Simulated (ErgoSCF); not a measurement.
**HNO3 (peroxynitrous acid): HF/3-21G**

What is the energy change on altering one bond length of HNO3 (peroxynitrous acid) at HF/3-21G? 

Program for the calculation: ErgoSCF 3.8.

4 further runs of the same task are left out: 2 that didn't finish, 2 set aside as unsound or not needed.

### Step 1. The system as given

HNO3 has 5 atoms, charge 0, and is taken as a singlet. As SMILES, `O=NOO`. Geometry: relaxed at PBE0-D4/def2-TZVP. This is one conformer, not always the lowest.

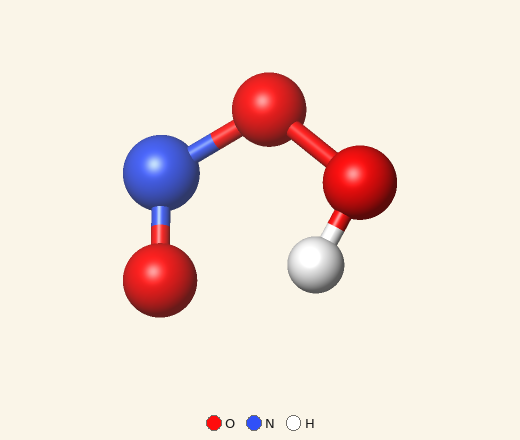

The structure, seen from a chosen angle (oxygen red, nitrogen blue, hydrogen white).

### Step 2. A single-point energy at HF/3-21G

geom.xyz

```xyz
5
HNO3
O      0.136350    -0.835310     0.979060
N     -0.871770    -0.628300     0.400790
O     -0.775090     0.288530    -0.589000
O      0.508600     0.826880    -0.747550
H      1.001920     0.348200    -0.043280
```

job.ego

```
set_nthreads(1)
molecule "geom.xyz"
tmpdir = "."
scf.use_diagonalization = 1
scf.output_mulliken_pop = 1
basis = "3-21G"
scf.max_number_of_iterations = 120
run "HF"
```

The basis set 3-21G is read from a file made from the Basis Set Exchange's data (not shown).

Command:

```console
ergo job.ego
```

Log:

```text
INMA ERGO version 3.8
INMA reading input from file job.ego
INMA  use_diagonalization := 1
INMA  output_mulliken_pop := 1
INMA  basis := 3-21G
INMA Basis really set to 3-21G
INMA  max_number_of_iterations := 120
INMA running HF
INMA Running HF
INSC SCF_general constructor, number of basis functions: 38
INSC Min internuclear distance:      1.85972 a.u.  =      0.98412 Angstrom
INSC Max internuclear distance:      4.58337 a.u.  =      2.42541 Angstrom
INSC Euclidean norm of overlap matrix =          3.39057978991  (acc 1.49e-08)
INSC Euclidean norm of invCholFactor after truncation =          6.07927979196
INSC Beginning of SCF cycle 1
INSC nuclearEnergy, energy_2el, energy = 124.505206, 209.017935, -182.728472
INSC Energy   1 =       -182.72847246365
INSC maxabs FDS-SDF is     7.74
INDE E_HOMO =         -0.70634117191
INDE E_LUMO =         -0.60412091404
INSC Beginning of SCF cycle 2
INSC nuclearEnergy, energy_2el, energy = 124.505206, 245.275888, -274.432113
INSC Energy   2 =       -274.43211313426
INSC maxabs FDS-SDF is     1.19
INSC using DIIS to get combined Fock matrix, number of iters used for DIIS:  2
INDE E_HOMO =          0.04321021461
INDE E_LUMO =          0.20048220731
INSC Beginning of SCF cycle 3
INSC nuclearEnergy, energy_2el, energy = 124.505206, 223.594821, -275.043104
INSC Energy   3 =       -275.04310448557  ( diff     -0.610991351315363 )
INSC maxabs FDS-SDF is    0.637
INSC using DIIS to get combined Fock matrix, number of iters used for DIIS:  3
INDE E_HOMO =         -0.21823737487
INDE E_LUMO =          0.11669981421
INSC Beginning of SCF cycle 4
INSC nuclearEnergy, energy_2el, energy = 124.505206, 225.467421, -277.380658
INSC Energy   4 =       -277.38065797817  ( diff     -2.337553492597010 )
INSC maxabs FDS-SDF is    0.325
INSC using DIIS to get combined Fock matrix, number of iters used for DIIS:  4
INDE E_HOMO =         -0.39672752912
INDE E_LUMO =         -0.01598947095
INSC Beginning of SCF cycle 5
INSC nuclearEnergy, energy_2el, energy = 124.505206, 225.728779, -277.777324
INSC Energy   5 =       -277.77732391010  ( diff     -0.396665931929533 )
INSC maxabs FDS-SDF is   0.0628
INSC using DIIS to get combined Fock matrix, number of iters used for DIIS:  5
INDE E_HOMO =         -0.48903662503
INDE E_LUMO =          0.03183055507
INSC Beginning of SCF cycle 6
INSC nuclearEnergy, energy_2el, energy = 124.505206, 225.961018, -277.802955
INSC Energy   6 =       -277.80295478916  ( diff     -0.025630879059008 )
INSC maxabs FDS-SDF is   0.0422
INSC using DIIS to get combined Fock matrix, number of iters used for DIIS:  6
INDE E_HOMO =         -0.48467088263
INDE E_LUMO =          0.06103261819
INSC Beginning of SCF cycle 7
INSC nuclearEnergy, energy_2el, energy = 124.505206, 225.791472, -277.810510
INSC Energy   7 =       -277.81050982594  ( diff     -0.007555036785789 )
INSC maxabs FDS-SDF is   0.0156
INSC using DIIS to get combined Fock matrix, number of iters used for DIIS:  7
INDE E_HOMO =         -0.48919002869
INDE E_LUMO =          0.06837409060
INSC Beginning of SCF cycle 8
INSC nuclearEnergy, energy_2el, energy = 124.505206, 225.811403, -277.812511
INSC Energy   8 =       -277.81251052154  ( diff     -0.002000695596053 )
INSC maxabs FDS-SDF is  0.00727
INSC using DIIS to get combined Fock matrix, number of iters used for DIIS:  8
INDE E_HOMO =         -0.49069747386
INDE E_LUMO =          0.06851354506
INSC Beginning of SCF cycle 9
INSC nuclearEnergy, energy_2el, energy = 124.505206, 225.820441, -277.812918
INSC Energy   9 =       -277.81291831014  ( diff     -0.000407788603525 )
INSC maxabs FDS-SDF is  0.00294
INSC using DIIS to get combined Fock matrix, number of iters used for DIIS:  9
INDE E_HOMO =         -0.49070766474
INDE E_LUMO =          0.06863333643
INSC Beginning of SCF cycle 10
INSC nuclearEnergy, energy_2el, energy = 124.505206, 225.821967, -277.812985
INSC Energy  10 =       -277.81298548082  ( diff     -0.000067170670945 )
INSC maxabs FDS-SDF is 0.000931
INSC using DIIS to get combined Fock matrix, number of iters used for DIIS: 10
INDE E_HOMO =         -0.49133073949
INDE E_LUMO =          0.06933764928
INSC Beginning of SCF cycle 11
INSC nuclearEnergy, energy_2el, energy = 124.505206, 225.823975, -277.812997
INSC Energy  11 =       -277.81299681094  ( diff     -0.000011330124153 )
INSC maxabs FDS-SDF is 0.000345
INSC using DIIS to get combined Fock matrix, number of iters used for DIIS: 10
INDE E_HOMO =         -0.49109953084
INDE E_LUMO =          0.06915153803
INSC Beginning of SCF cycle 12
INSC nuclearEnergy, energy_2el, energy = 124.505206, 225.822565, -277.812997
INSC Energy  12 =       -277.81299720889  ( diff     -0.000000397950714 )
INSC maxabs FDS-SDF is 3.84e-05
INSC using DIIS to get combined Fock matrix, number of iters used for DIIS: 10
INDE E_HOMO =         -0.49114600730
INDE E_LUMO =          0.06917362359
INSC Beginning of SCF cycle 13
INSC nuclearEnergy, energy_2el, energy = 124.505206, 225.822765, -277.812997
INSC Energy  13 =       -277.81299724027  ( diff     -0.000000031382740 )
INSC maxabs FDS-SDF is 9.57e-06
INSC using DIIS to get combined Fock matrix, number of iters used for DIIS: 10
INDE E_HOMO =         -0.49114125496
INDE E_LUMO =          0.06917276326
INSC Beginning of SCF cycle 14
INSC nuclearEnergy, energy_2el, energy = 124.505206, 225.822739, -277.812997
INSC Energy  14 =       -277.81299724171  ( diff     -0.000000001436888 )
INSC maxabs FDS-SDF is 3.53e-06
INSC using DIIS to get combined Fock matrix, number of iters used for DIIS: 10
INDE E_HOMO =         -0.49113966497
INDE E_LUMO =          0.06916898468
INSC Beginning of SCF cycle 15
INSC nuclearEnergy, energy_2el, energy = 124.505206, 225.822741, -277.812997
INSC Energy  15 =       -277.81299724182  ( diff     -0.000000000114824 )
INSC maxabs FDS-SDF is 9.83e-07
INSC using DIIS to get combined Fock matrix, number of iters used for DIIS: 10
INDE E_HOMO =         -0.49113933309
INDE E_LUMO =          0.06916939104
INSC Beginning of SCF cycle 16
INSC nuclearEnergy, energy_2el, energy = 124.505206, 225.822735, -277.812997
INSC Energy  16 =       -277.81299724184  ( diff     -0.000000000013188 )
INSC maxabs FDS-SDF is 2.28e-07
INSC using DIIS to get combined Fock matrix, number of iters used for DIIS: 10
INDE E_HOMO =         -0.49113914838
INDE E_LUMO =          0.06916913095
INSC Beginning of SCF cycle 17
INSC nuclearEnergy, energy_2el, energy = 124.505206, 225.822735, -277.812997
INSC Energy  17 =       -277.81299724184  ( diff      0.000000000000568 )
INSC maxabs FDS-SDF is 7.39e-08
RESC CONVERGED after  17 iterations.
RESC FINAL ENERGY:       -277.81299724184
TISC Main SCF loop took      1.41 usr cpu s       0.05 sys cpu s       1.46 wall s
INSC SCF: dipole_moment_x [atomic units] =       0.38404430
INSC SCF: dipole_moment_y [atomic units] =      -0.21560207
INSC SCF: dipole_moment_z [atomic units] =       0.37303283
INSC Sum of Mulliken charges (electrons):      32.0000000
INSC Mulliken charge of atom 0 =      -0.3911364
INSC Mulliken charge of atom 1 =       0.5251527
INSC Mulliken charge of atom 2 =      -0.2300808
INSC Mulliken charge of atom 3 =      -0.3492324
INSC Mulliken charge of atom 4 =       0.4452969
INSC Sum of Mulliken atomic charges:       0.0000000
```

Run time: 1.9 s. Hardware: 1 thread of Arm Neoverse V1, shared host.

### Step 3. The distorted shape, same level

input.ego

```
set_nthreads(1)
molecule_inline
O     -0.95523010    -2.08716660     1.99996141
N     -2.86030080    -1.69597439     0.90718948
O     -2.67760208     0.03658321    -0.96324254
O      0.96111471     1.56257674    -1.41266476
H      1.89335440     0.65800264    -0.08178735
EOF
scf.max_number_of_iterations = 120
basis = "3-21G"
spin_polarization = 0
scf.output_mulliken_pop = 1
tmpdir = "."
scf.use_diagonalization = 1
run "HF"
```

The basis set 3-21G is read from a file made from the Basis Set Exchange's data (not shown).

Command:

```console
ergo input.ego
```

Log:

```text
[...]
INSC SCF_general constructor, number of basis functions: 38
[...]
INSC Energy   1 =       -181.92000664110
[...]
INDE E_LUMO =         -0.04460760400
[...]
INSC Energy  22 =       -277.70286674855  ( diff     -0.000000000000966 )
[...]
RESC CONVERGED after  22 iterations.
RESC FINAL ENERGY:       -277.70286674855
[...]
INSC SCF: dipole_moment_x [atomic units] =       0.79764467
INSC SCF: dipole_moment_y [atomic units] =      -0.07095088
INSC SCF: dipole_moment_z [atomic units] =       0.35409568
[...]
```

Run time: 2.2 s. Hardware: 1 thread of Arm Neoverse V1, shared host.

### Step 4. Results

At HF/3-21G:

```
                                                         quantity          value
                                        first shape: total energy  -277.81300 Eh
                                       first shape: dipole moment         1.47 D
                                    distorted shape: total energy  -277.70287 Eh
                                   distorted shape: dipole moment         2.23 D
energy change with the O3–O4 bond stretched from 1.401 to 2.101 Å       2.997 eV
```

**Reading.** One bond (distorted shape) is far stretched, which a spin-restricted single reference describes badly; a broken-symmetry solution may lie lower. With the O3–O4 bond stretched from 1.401 to 2.101 Å the energy rises by 3.00 eV (69 kcal/mol). The first shape isn't relaxed at this level, so the change isn't measured from a minimum. A restricted reference can't describe the breaking bond well at this length. Mulliken charges (distorted shape) run from -0.38 on O1 to +0.49 on N2; they depend strongly on the basis.
